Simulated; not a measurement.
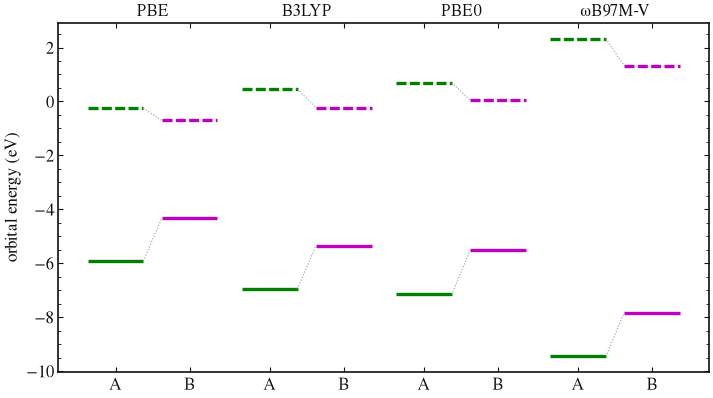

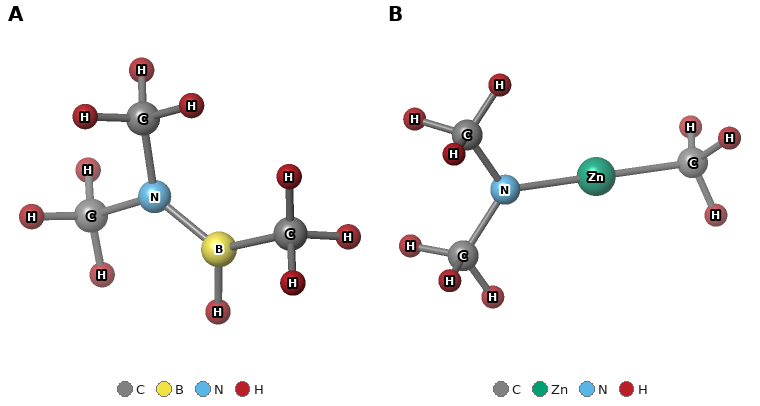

One change: A, C₃H₁₀BN (SMILES CBN(C)C), becomes B, C₃H₉NZn (SMILES [CH3][Zn][N](C)C). CH₄B (bound through B) on N is replaced by CH₃Zn (bound through Zn). HOMO (solid) and LUMO (dashed) computed in def2-TZVPP at PBE0-D4/def2-TZVP geometries, both minima by their frequencies, gas phase. Empty levels above zero depend strongly on the basis.

What does the change do to HOMO and LUMO?

PBE: the HOMO rises by 1.60 eV, the LUMO falls by 0.45 eV, and the separation goes from 5.67 to 3.62 eV. B3LYP: the HOMO rises by 1.60 eV, the LUMO falls by 0.69 eV, and the separation goes from 7.41 to 5.11 eV. PBE0: the HOMO rises by 1.63 eV, the LUMO falls by 0.64 eV, and the separation goes from 7.85 to 5.58 eV. ωB97M-V: the HOMO rises by 1.63 eV, the LUMO falls by 1.00 eV, and the separation goes from 11.78 to 9.15 eV.

Do the functionals agree on the effect?

They agree on the direction for both levels; the HOMO shift lies between 1.60 and 1.63 eV and the LUMO shift between −1.00 and −0.45 eV, while the separations themselves differ by up to 6.1 eV between functionals.

Note: one conformer of each flexible molecule.
